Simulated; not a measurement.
**Geometry relaxation, with input and output: ZnO (part 1 of 2)**

ZnO (slab, 4 atoms in the cell), computed with DFT PBE+D3(BJ), scalar-relativistic, plane waves, PAW, PAW set soft_1, no spin polarisation.

The input holds or restrains some coordinates. Forces given for the steps count only the free coordinates.

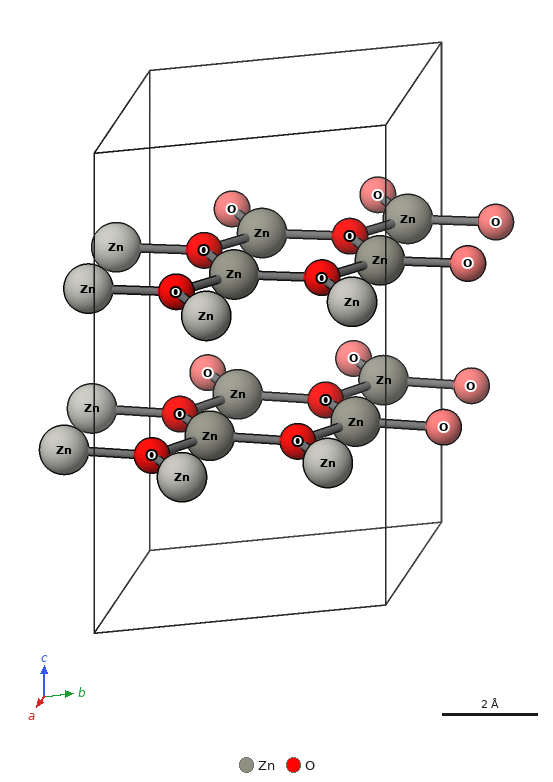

The input geometry (ball-and-stick view of the 2 × 2 repeat of the cell, with the vacuum cut short, seen slightly off an axis; neighbours outside the cell are drawn fainter). An atom can appear more than once, as a periodic image.

### Input
```yaml
crystal:
  lattice:
    - [3.2718507662, 0.0, 0.0]
    - [-1.6359253831, 2.8335058809, 0.0]
    - [0.0, 0.0, 17.5]
  atoms:
    - { symbol: Zn, position: [0.3333333333, 0.6666666667, 0.2571428571] }
    - { symbol: O, position: [0.6666666667, 0.3333333333, 0.2555928178] }
    - { symbol: Zn, position: [0.3333333333, 0.8333333333, 0.456623514] }
    - { symbol: O, position: [0.6666666667, 0.5, 0.4581699543] }
basis:
  ecutwfc: 420
kpoints:
  mp_grid: { grid: [9, 9, 1] }
hamiltonian:
  xc: pbe
  pseudopotentials: { kind: paw, paw: { folder: soft_1 } }
  dispersion: d3bj
scf:
  occupations: { method: gaussian, width: 0.05 }
output:
  forces: true
  eigenvalues: true
relax:
  adjacent_minimum: "off"
  f_tol: 0.003
  max_steps: 20
  constraints: [{ site: 0 }, { sites: [1, 2, 3], fix: xy }]
efield:
  axis: 3
  dipole_correction: true
  ramp_width: 0.04
```

Run as:
```bash
dft run input.yaml --threads 1 --pin off --max-ram 3072MiB --backend cpu --events-out ev --progress --plain --runs-dir out
```

### Log
```
Engine: dft, aarch64-unknown-linux-gnu
Pseudopotentials: kind: paw
Pseudopotential: Zn, paw, valence charge 12, recommended cutoff 420 eV (normal), [file]
Pseudopotential: O, paw, valence charge 6, recommended cutoff 420 eV (normal), [file]
Functional definition: PBE
  parameter kappa = 0.804
  parameter beta = 0.06672455060314922
  exchange = pbe_x(kappa = kappa, mu = beta*pi^2/3)
  correlation = pbe_c(beta = beta)
Crystal: 4 atoms, lattice volume = 162.239 Å³
Basis set: ecut = 420 eV, 3227 PW (Γ), exchange–correlation on 48×48×240 points (8 copies of the dense FFT grid, shifted against one another)
Bands: 22, of which v1, the nominal top of the filled ones, is band 18 counted from 1 (17 counted from 0)
Symmetry: 1 space group operations
k-points: 41 of 81 (time reversal used)
Non-local potential: Zn, projectors of the file, l = 0: 2, l = 1: 2, l = 2: 3, l = 3: 1
Non-local potential: O, projectors of the file, l = 0: 2, l = 1: 2, l = 2: 1
PAW form: soft (Blöchl's): semilocal exchange-correlation on the pseudo side does not see the compensation charge
PAW one-centre angular grid: Zn, 590 points (default); XC on 64 Gauss nodes
PAW one-centre angular grid: O, 110 points (default); XC on 64 Gauss nodes
Initial density: superposition of atomic densities (neutral atoms: chi_scale 0, normalization atom)
Initial wavefunctions: pseudopotential atomic-orbital guess
Functional: x = pbe(κ = 0.804, μ = 0.2195149727645171), c = pbe(β = 0.06672455060314922)
SCF iter   1: F=—  HF=-7777.391744 eV  |F-HF|=—  |Δ(HF+E_count)|=         —  Δρ=8.98e-2  dr2=1.50e1  ethr=3.10e-3  p=0.000 e·Å  D=3.99e-6 V/Å  ΔV_dip=-0.00 eV  dr2_dipole=1.43e-9  V_vac-E_F(+/−)=6.87/6.87 eV  ⟨swp⟩=6.5  Hψ=5035  notcnv=0
efield: sawtooth ramp at fractional position 0.8369 (placed from the atoms, in the widest stretch of the axis that holds none; the zero of the levels goes with the place), width 0.0400; the density the first Hamiltonian is built on has a dipole p = 0.000 e·Å; the dipole correction subtracts the counter field D = 3.99e-6 V/Å, which shifts the + side's vacuum level by -0.00 eV against the − side's; the planar-averaged density in the ramp window peaks in size at 5.1e-6 e/Å³
preconditioner: auto → none  [insulator: Δε(μ)=2.262 eV  Ē_g=11.584 eV  σ=0.050 eV  W_gap=1.00  n_scr=10 (ndim 8)  ℏωp=17.5 eV  f_vac=0.590  D(μ)=0.00/eV (n_scr^D=0)  ε∞_Penn≈3.3]
SCF iter   2: F=—  HF=-7775.274867 eV  |F-HF|=—  |Δ(HF+E_count)|=    2.12e0  Δρ=8.72e-2  dr2=8.46e0  ethr=3.10e-3  p=0.000 e·Å  D=3.22e-5 V/Å  ΔV_dip=-0.00 eV  dr2_dipole=2.49e-9  V_vac-E_F(+/−)=3.87/3.87 eV  ⟨swp⟩=4.1  Hψ=2803  notcnv=0
SCF iter   3: F=—  HF=-7773.327734 eV  |F-HF|=—  |Δ(HF+E_count)|=    1.95e0  Δρ=1.30e-2  dr2=2.20e-1  ethr=3.10e-3  p=0.000 e·Å  D=1.27e-5 V/Å  ΔV_dip=-0.00 eV  dr2_dipole=1.32e-10  V_vac-E_F(+/−)=5.11/5.11 eV  ⟨swp⟩=3.1  Hψ=2275  notcnv=0
SCF iter   4: F=—  HF=-7773.318899 eV  |F-HF|=—  |Δ(HF+E_count)|=   8.83e-3  Δρ=1.06e-2  dr2=1.28e-1  ethr=6.10e-4  p=-0.000 e·Å  D=-1.25e-5 V/Å  ΔV_dip=0.00 eV  dr2_dipole=9.70e-9  V_vac-E_F(+/−)=4.47/4.47 eV  ⟨swp⟩=3.1  Hψ=2226  notcnv=0
SCF iter   5: F=—  HF=-7773.279102 eV  |F-HF|=—  |Δ(HF+E_count)|=   3.98e-2  Δρ=3.28e-3  dr2=2.52e-2  ethr=3.55e-4  p=0.000 e·Å  D=2.93e-5 V/Å  ΔV_dip=-0.00 eV  dr2_dipole=8.73e-10  V_vac-E_F(+/−)=4.48/4.48 eV  ⟨swp⟩=2.4  Hψ=1757  notcnv=0
SCF iter   6: F=—  HF=-7773.272087 eV  |F-HF|=—  |Δ(HF+E_count)|=   7.01e-3  Δρ=6.74e-4  dr2=4.56e-4  ethr=6.99e-5  p=0.000 e·Å  D=1.01e-6 V/Å  ΔV_dip=-0.00 eV  dr2_dipole=3.49e-9  V_vac-E_F(+/−)=4.66/4.66 eV  ⟨swp⟩=2.5  Hψ=1589  notcnv=0
SCF iter   7: F=—  HF=-7773.272145 eV  |F-HF|=—  |Δ(HF+E_count)|=   5.72e-5  Δρ=1.42e-4  dr2=1.30e-4  ethr=1.27e-6  p=0.000 e·Å  D=7.82e-5 V/Å  ΔV_dip=-0.00 eV  dr2_dipole=1.86e-8  V_vac-E_F(+/−)=4.63/4.63 eV  ⟨swp⟩=2.0  Hψ=1572  notcnv=0
SCF iter   8: F=—  HF=-7773.272040 eV  |F-HF|=—  |Δ(HF+E_count)|=   1.05e-4  Δρ=8.79e-5  dr2=1.91e-5  ethr=3.62e-7  p=0.000 e·Å  D=1.13e-5 V/Å  ΔV_dip=-0.00 eV  dr2_dipole=1.37e-9  V_vac-E_F(+/−)=4.65/4.65 eV  ⟨swp⟩=2.6  Hψ=1510  notcnv=0
SCF iter   9: F=—  HF=-7773.272035 eV  |F-HF|=—  |Δ(HF+E_count)|=   4.79e-6  Δρ=1.56e-5  dr2=5.78e-7  ethr=5.32e-8  p=0.000 e·Å  D=4.99e-5 V/Å  ΔV_dip=-0.00 eV  dr2_dipole=4.26e-9  V_vac-E_F(+/−)=4.64/4.64 eV  ⟨swp⟩=2.7  Hψ=1500  notcnv=0
SCF iter  10: F=-7773.272035 eV  HF=-7773.272035 eV  |F-HF|=5.95e-8  |Δ(HF+E_count)|=   1.15e-7  Δρ=6.93e-6  dr2=7.14e-8  ethr=6.25e-10  p=0.000 e·Å  D=6.55e-6 V/Å  ΔV_dip=-0.00 eV  dr2_dipole=2.22e-9  V_vac-E_F(+/−)=4.64/4.64 eV  ⟨swp⟩=7.4  Hψ=4763  notcnv=0
SCF 1 converged in 10 iterations: F = -7773.272035 eV  dr2 = 7.14e-8
  greatest PAW one-centre occupation: 0.988 electrons in one spin orbital (limit 2), on the Zn atom at site 2 (counted from 0), in its partial waves of l = 2
relax step   1: F+E_penalty+E_count = -7773.27203454 eV  Δ(F+E_penalty+E_count) = +0.000e0 eV  max|allowed force component| = 1.865e-2 eV/Å  Δτ_max = 0.0000 Å  (10 SCF iters, dr2 threshold 2.25e-7 eV, accepted)
Initial density: handed on by an earlier stage of this run
Initial wavefunctions: those handed on with the density
iter 1 solved again at ethr=2.48e-4 eV; its pass at ethr=3.10e-3 eV (dr2=8.94e-2 eV) is discarded
SCF iter   1: F=—  HF=-7773.293403 eV  |F-HF|=—  |Δ(HF+E_count)|=         —  Δρ=7.98e-3  dr2=9.03e-2  ethr=2.48e-4  p=0.000 e·Å  D=8.39e-6 V/Å  ΔV_dip=-0.00 eV  dr2_dipole=1.55e-3  V_vac-E_F(+/−)=4.68/4.68 eV  ⟨swp⟩=1.1  Hψ=4948  notcnv=0
efield: sawtooth ramp at fractional position 0.8369 (handed on by an earlier solve), width 0.0400; the density the first Hamiltonian is built on has a dipole p = 0.000 e·Å; the dipole correction subtracts the counter field D = 8.39e-6 V/Å, which shifts the + side's vacuum level by -0.00 eV against the − side's; the planar-averaged density in the ramp window peaks in size at 8.9e-6 e/Å³
preconditioner: auto → none  [insulator: Δε(μ)=1.148 eV  Ē_g=11.133 eV  σ=0.050 eV  W_gap=1.00  n_scr=10 (ndim 8)  ℏωp=17.5 eV  f_vac=0.622  D(μ)=0.00/eV (n_scr^D=0)  ε∞_Penn≈3.5]
SCF iter   2: F=—  HF=-7773.276903 eV  |F-HF|=—  |Δ(HF+E_count)|=   1.65e-2  Δρ=3.49e-3  dr2=1.80e-2  ethr=2.48e-4  p=0.026 e·Å  D=2.94e-2 V/Å  ΔV_dip=-0.51 eV  dr2_dipole=2.20e-3  V_vac-E_F(+/−)=4.16/4.67 eV  ⟨swp⟩=3.4  Hψ=2551  notcnv=0
SCF iter   3: F=—  HF=-7773.274015 eV  |F-HF|=—  |Δ(HF+E_count)|=   2.89e-3  Δρ=2.18e-3  dr2=3.22e-3  ethr=5.01e-5  p=0.000 e·Å  D=4.01e-4 V/Å  ΔV_dip=-0.01 eV  dr2_dipole=3.29e-5  V_vac-E_F(+/−)=4.62/4.62 eV  ⟨swp⟩=3.3  Hψ=1956  notcnv=0
SCF iter   4: F=—  HF=-7773.274429 eV  |F-HF|=—  |Δ(HF+E_count)|=   4.14e-4  Δρ=8.84e-4  dr2=7.76e-4  ethr=8.94e-6  p=0.003 e·Å  D=3.44e-3 V/Å  ΔV_dip=-0.06 eV  dr2_dipole=5.28e-5  V_vac-E_F(+/−)=4.61/4.67 eV  ⟨swp⟩=3.0  Hψ=1920  notcnv=0
SCF iter   5: F=—  HF=-7773.274367 eV  |F-HF|=—  |Δ(HF+E_count)|=   6.19e-5  Δρ=2.30e-4  dr2=4.05e-5  ethr=2.16e-6  p=-0.001 e·Å  D=-1.46e-3 V/Å  ΔV_dip=0.03 eV  dr2_dipole=4.41e-7  V_vac-E_F(+/−)=4.66/4.63 eV  ⟨swp⟩=2.6  Hψ=1592  notcnv=0
SCF iter   6: F=—  HF=-7773.274343 eV  |F-HF|=—  |Δ(HF+E_count)|=   2.43e-5  Δρ=5.80e-5  dr2=4.36e-6  ethr=1.12e-7  p=-0.001 e·Å  D=-1.65e-3 V/Å  ΔV_dip=0.03 eV  dr2_dipole=6.54e-8  V_vac-E_F(+/−)=4.66/4.63 eV  ⟨swp⟩=2.5  Hψ=1623  notcnv=0
SCF iter   7: F=—  HF=-7773.274307 eV  |F-HF|=—  |Δ(HF+E_count)|=   3.58e-5  Δρ=1.70e-5  dr2=1.98e-7  ethr=1.21e-8  p=-0.001 e·Å  D=-1.58e-3 V/Å  ΔV_dip=0.03 eV  dr2_dipole=3.20e-9  V_vac-E_F(+/−)=4.66/4.63 eV  ⟨swp⟩=2.2  Hψ=1568  notcnv=0
SCF iter   8: F=—  HF=-7773.274307 eV  |F-HF|=—  |Δ(HF+E_count)|=   2.07e-7  Δρ=1.02e-5  dr2=1.20e-7  ethr=5.49e-10  p=-0.001 e·Å  D=-1.50e-3 V/Å  ΔV_dip=0.03 eV  dr2_dipole=6.43e-9  V_vac-E_F(+/−)=4.66/4.64 eV  ⟨swp⟩=2.0  Hψ=1591  notcnv=0
iter 9 did not close the SCF: its close was put off until two iterations running show no level that it waits for move by more than its bar (scf_convergence_deferred on its scf_iter line)
SCF iter   9: F=-7773.274307 eV  HF=-7773.274307 eV  |F-HF|=8.19e-11  |Δ(HF+E_count)|=   1.29e-8  Δρ=1.71e-6  dr2=2.65e-9  ethr=6.04e-11  p=-0.001 e·Å  D=-1.53e-3 V/Å  ΔV_dip=0.03 eV  dr2_dipole=4.01e-11  V_vac-E_F(+/−)=4.66/4.63 eV  ⟨swp⟩=5.0  Hψ=4399  notcnv=0
iter 10 did not close the SCF: its close was put off until two iterations running show no level that it waits for move by more than its bar (scf_convergence_deferred on its scf_iter line)
SCF iter  10: F=-7773.274307 eV  HF=-7773.274307 eV  |F-HF|=1.61e-10  |Δ(HF+E_count)|=   1.11e-9  Δρ=7.80e-7  dr2=6.83e-10  ethr=7.36e-12  p=-0.001 e·Å  D=-1.52e-3 V/Å  ΔV_dip=0.03 eV  dr2_dipole=8.52e-12  V_vac-E_F(+/−)=4.66/4.63 eV  ⟨swp⟩=2.0  Hψ=3350  notcnv=0
SCF iter  11: F=-7773.274307 eV  HF=-7773.274307 eV  |F-HF|=6.09e-11  |Δ(HF+E_count)|=  1.45e-10  Δρ=3.59e-7  dr2=1.04e-10  ethr=1.90e-12  p=-0.001 e·Å  D=-1.53e-3 V/Å  ΔV_dip=0.03 eV  dr2_dipole=9.70e-13  V_vac-E_F(+/−)=4.66/4.63 eV  ⟨swp⟩=1.8  Hψ=3023  notcnv=0
SCF 2 converged in 11 iterations: F = -7773.274307 eV  dr2 = 1.04e-10
relax step   2: F+E_penalty+E_count = -7773.27430716 eV  Δ(F+E_penalty+E_count) = -2.273e-3 eV  max|allowed force component| = 3.596e-2 eV/Å  Δτ_max = 0.1680 Å  (11 SCF iters, dr2 threshold 2.17e-8 eV, accepted)
SCF iter   1: F=—  HF=-7773.275862 eV  |F-HF|=—  |Δ(HF+E_count)|=         —  Δρ=1.81e-3  dr2=5.04e-3  ethr=1.19e-4  p=-0.001 e·Å  D=-1.53e-3 V/Å  ΔV_dip=0.03 eV  dr2_dipole=6.01e-5  V_vac-E_F(+/−)=4.66/4.63 eV  ⟨swp⟩=4.4  Hψ=3141  notcnv=0
efield: sawtooth ramp at fractional position 0.8369 (handed on by an earlier solve), width 0.0400; the density the first Hamiltonian is built on has a dipole p = -0.001 e·Å; the dipole correction subtracts the counter field D = -1.53e-3 V/Å, which shifts the + side's vacuum level by +0.03 eV against the − side's; the planar-averaged density in the ramp window peaks in size at 5.8e-6 e/Å³
preconditioner: auto → none  [insulator: Δε(μ)=1.196 eV  Ē_g=11.086 eV  σ=0.050 eV  W_gap=1.00  n_scr=10 (ndim 8)  ℏωp=17.5 eV  f_vac=0.616  D(μ)=0.00/eV (n_scr^D=0)  ε∞_Penn≈3.5]
SCF iter   2: F=—  HF=-7773.274879 eV  |F-HF|=—  |Δ(HF+E_count)|=   9.83e-4  Δρ=7.77e-4  dr2=1.12e-3  ethr=1.40e-5  p=-0.007 e·Å  D=-7.32e-3 V/Å  ΔV_dip=0.13 eV  dr2_dipole=1.22e-4  V_vac-E_F(+/−)=4.76/4.63 eV  ⟨swp⟩=2.0  Hψ=1993  notcnv=0
SCF iter   3: F=—  HF=-7773.274671 eV  |F-HF|=—  |Δ(HF+E_count)|=   2.08e-4  Δρ=5.35e-4  dr2=1.93e-4  ethr=3.12e-6  p=-0.001 e·Å  D=-9.32e-4 V/Å  ΔV_dip=0.02 eV  dr2_dipole=2.45e-6  V_vac-E_F(+/−)=4.68/4.66 eV  ⟨swp⟩=2.6  Hψ=1516  notcnv=0
SCF iter   4: F=—  HF=-7773.274700 eV  |F-HF|=—  |Δ(HF+E_count)|=   2.96e-5  Δρ=2.57e-4  dr2=9.80e-5  ethr=5.36e-7  p=-0.002 e·Å  D=-2.04e-3 V/Å  ΔV_dip=0.04 eV  dr2_dipole=9.05e-6  V_vac-E_F(+/−)=4.67/4.64 eV  ⟨swp⟩=2.6  Hψ=1629  notcnv=0
SCF iter   5: F=—  HF=-7773.274647 eV  |F-HF|=—  |Δ(HF+E_count)|=   5.33e-5  Δρ=5.72e-5  dr2=1.83e-6  ethr=2.72e-7  p=-0.001 e·Å  D=-6.37e-4 V/Å  ΔV_dip=0.01 eV  dr2_dipole=3.29e-8  V_vac-E_F(+/−)=4.66/4.65 eV  ⟨swp⟩=2.8  Hψ=1520  notcnv=0
SCF iter   6: F=—  HF=-7773.274613 eV  |F-HF|=—  |Δ(HF+E_count)|=   3.38e-5  Δρ=2.10e-5  dr2=5.77e-7  ethr=5.08e-9  p=-0.000 e·Å  D=-4.68e-4 V/Å  ΔV_dip=0.01 eV  dr2_dipole=2.16e-8  V_vac-E_F(+/−)=4.66/4.66 eV  ⟨swp⟩=2.0  Hψ=1564  notcnv=0
SCF iter   7: F=-7773.274613 eV  HF=-7773.274613 eV  |F-HF|=5.48e-9  |Δ(HF+E_count)|=   9.05e-8  Δρ=4.20e-6  dr2=1.74e-8  ethr=2.24e-10  p=-0.000 e·Å  D=-5.50e-4 V/Å  ΔV_dip=0.01 eV  dr2_dipole=1.99e-10  V_vac-E_F(+/−)=4.66/4.65 eV  ⟨swp⟩=5.2  Hψ=4528  notcnv=0
SCF 3 converged in 7 iterations: F = -7773.274613 eV  dr2 = 1.74e-8
relax step   3: F+E_penalty+E_count = -7773.27461297 eV  Δ(F+E_penalty+E_count) = -3.058e-4 eV  max|allowed force component| = 9.221e-3 eV/Å  Δτ_max = 0.0377 Å  (7 SCF iters, dr2 threshold 8.08e-8 eV, accepted)
```

Timing: the PBE+D3(BJ) relaxation behind this (4 atoms in its input) needed 69 s of wall time on one thread of Arm Neoverse V2, with a peak memory of 0.41 GiB. The host was shared, so the time is rough. The program was a development build.
